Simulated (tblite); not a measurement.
# Frequency calculation, with input and output: C5H4FNSi2

System: C5H4FNSi2.
Method: GFN2-xTB harmonic vibrations, gas phase (tblite 0.8.0).

It belongs to a series of runs on one base structure; here: H on C replaced by CN.

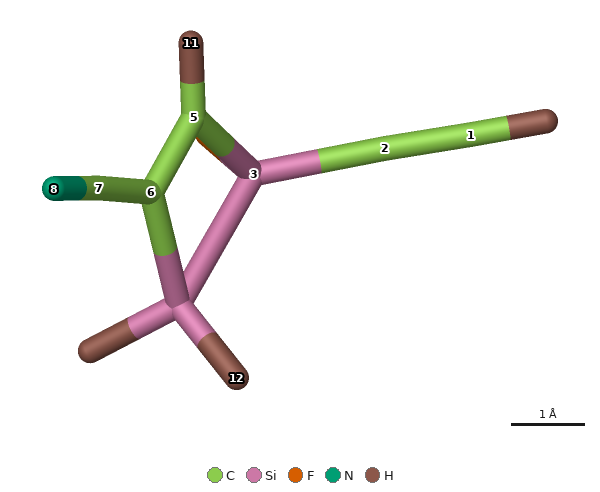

*The input geometry (stick view, seen at a tilt; atoms are numbered from 1 in the order of the input).*

Bond lengths as drawn: C–C 1.20 to 1.39 Å, C–H 1.05 to 1.08 Å, C–N 1.15 Å, C–Si 1.85 to 1.93 Å, F–Si 1.62 Å, H–Si 1.47 Å and Si–Si 2.34 Å.

### The input
```
{"job": {"kind": "ir", "xc": "GFN2-xTB", "basis": "xTB"}, "charge": 0, "multiplicity": 1}
C      3.507155     0.748157    -0.266383
C      2.471950     0.137289    -0.239822
Si     0.868322    -0.773524    -0.140444
F      1.209718    -2.255348    -0.709329
C     -0.555655     0.051492    -1.100265
C     -1.526520     0.203494    -0.174226
C     -2.779892     0.775258    -0.382738
N     -3.827314     1.236450    -0.500104
Si    -0.820265    -0.542674     1.457160
H      4.417634     1.274259    -0.306716
H     -0.652521     0.371162    -2.127888
H     -0.702975     0.449333     2.528982
H     -1.614025    -1.674861     1.944045
```

The first line tells a small driver script what to run in tblite; the rest is the geometry in Å.

Hardware: 1 CPU thread, shared host.

Command:
```bash
OMP_NUM_THREADS=1 python <driver script> task.json out
```

### Log
```
mode    cm-1     km/mol
  1      47.5      3.24
  2      68.5      0.86
  3     107.0     10.53
  4     125.0      9.48
  5     152.9      3.96
  6     179.0      2.34
  7     252.2     41.50
  8     256.9     12.12
  9     278.4     15.02
 10     361.8      5.76
 11     374.5     11.86
 12     393.8     10.58
 13     443.7      0.87
 14     465.4      1.90
 15     568.4     56.78
 16     590.5    225.33
 17     612.9     65.19
 18     674.4     10.83
 19     681.9     23.18
 20     691.5     75.14
 21     759.4    109.71
 22     778.1    328.07
 23     807.3    170.96
 24     820.2     87.91
 25    1087.3     63.89
 26    1183.3     14.13
 27    1560.6      1.45
 28    2203.4     44.63
 29    2224.7    447.88
 30    2235.7    209.88
 31    2335.2    248.88
 32    3062.2     40.82
 33    3356.1      0.05
```

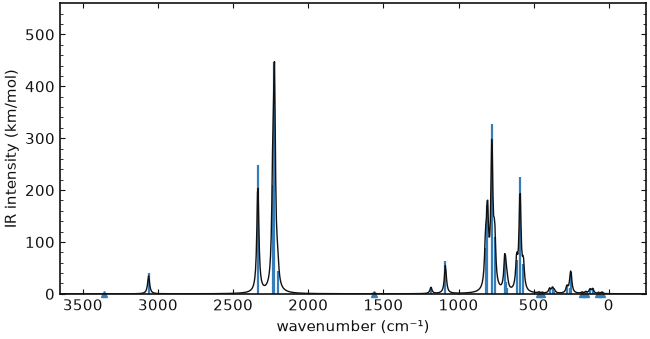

*Harmonic infrared spectrum, unscaled: sticks (degenerate modes added up, dark ones marked on the axis) with a Lorentzian envelope of 16 cm⁻¹ full width, scaled to the tallest stick.*

33 modes from 48 to 3356 cm⁻¹, none imaginary. The strongest line is at 2225 cm⁻¹ (448 km/mol).

### Key numbers

```json
{"quantity": "outcome", "value": "converged"}
{"quantity": "total energy", "value": "−645.6301 eV"}
{"quantity": "zero-point energy", "value": "42.5150 kcal/mol"}
{"quantity": "wall time", "value": "0.95 s"}
{"quantity": "peak memory", "value": "0.18 GiB"}
```

Hardware used: one thread of Arm Neoverse N1. The machine was shared with other jobs.
